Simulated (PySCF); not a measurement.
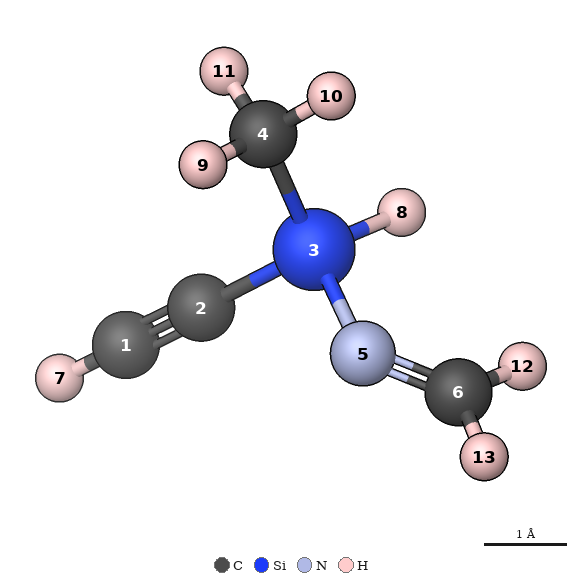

Atoms carry their numbers in the input. The computed structure is the end point of a PBE0-D3(BJ)/def2-SVP optimisation. No frequency run is at hand to confirm it as a minimum.

Give the bond lengths.

| bond | length (Å) | order |
| --- | --- | --- |
| C1–C2 | 1.217 | triple |
| C1–H7 | 1.076 | single |
| C2–Si3 | 1.837 | single |
| Si3–C4 | 1.864 | single |
| Si3–N5 | 1.760 | single |
| Si3–H8 | 1.501 | single |
| C4–H9 | 1.100 | single |
| C4–H10 | 1.101 | single |
| C4–H11 | 1.100 | single |
| N5–C6 | 1.262 | double |
| C6–H12 | 1.113 | single |
| C6–H13 | 1.107 | single |

The PBE0-D3(BJ)/def2-SVP geometry optimisation behind this (13 atoms in its input) took 41 s (wall time) on one thread of Arm Neoverse V2, with a peak memory of 0.52 GiB. The host was shared with other jobs, which can slow a run.
